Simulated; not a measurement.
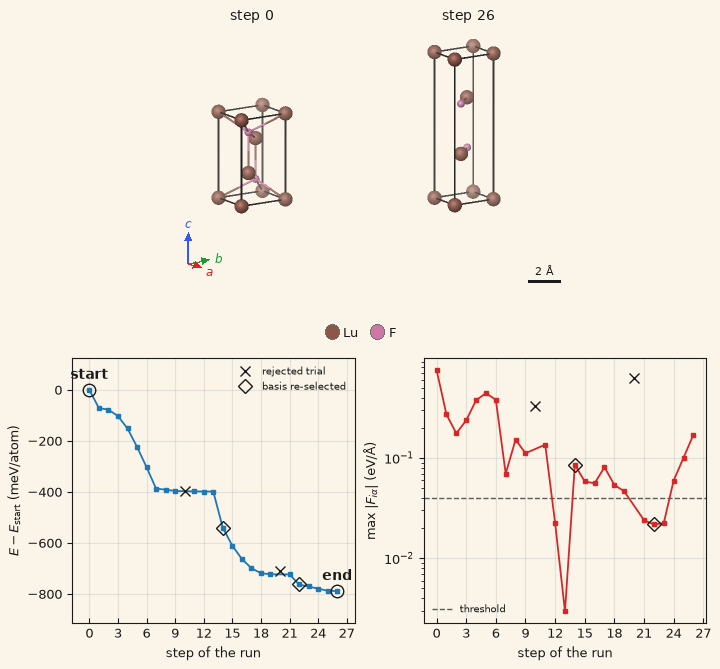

First and last geometry of a relaxation of a crystal of Lu3F2 (a generated structure, set up in P-3m1) (coarse preliminary run), with the history of the run. The picture is a ball-and-stick view of the cell of the calculation, seen slightly off an axis.

Theory: DFT PBE, scalar-relativistic, plane waves, PAW. Set-up: plane-wave cutoff 420 eV; k-point mesh 6 × 6 × 4; occupations gaussian; smearing width 0.1 eV; no spin polarisation; cell and atoms relaxed; force threshold 0.04 eV/Å; at most 70 steps.

Read the history and describe the run.

Answer. The run was cut off at its time limit before the relaxation converged, so the last structure is only a point on the way. After 22 accepted moves (26 points after the start) the energy has fallen by 789 meV per atom. Largest force component: 0.76 eV/Å at the start, 0.17 eV/Å at the end. Pressure: 8.55 GPa at the start and −0.86 GPa at the end. The line search rejected the trial steps at points 10, 20 of the run, counted from 0. At 2 points the geometry stayed and the basis and grid were re-selected for the new cell (energy shift of 142 meV per atom at most each time). The largest moves relative to the cell, 1.27 Å, are those of F atoms. By element the largest moves are F 1.27 Å, Lu 0.05 Å. The volume changes by +31.4 %, with a = b 4.354 → 3.833 Å (−12.0 %), c 5.552 → 9.414 Å (+69.6 %). Among the contacts that change: F–Lu 2.917 → 6.171 Å, F–Lu 2.746 → 3.847 Å, Lu–Lu 3.168 → 4.028 Å, Lu–Lu 3.099 → 3.748 Å. Near contacts open: F–Lu (2.75 → 3.85 Å), F–Lu (2.92 → 6.17 Å). Among the angles between lasting bonds that change: Lu–F–Lu 113.0° → 119.7°, F–Lu–F 113.0° → 119.7°. The space group stays P-3m1 (No. 164). The run took 11 min on 1 thread of Intel(R) Xeon(R) Processor @ 2.50GHz (Skylake/Cascade Lake), on a shared host, peak memory 0.46 GiB.
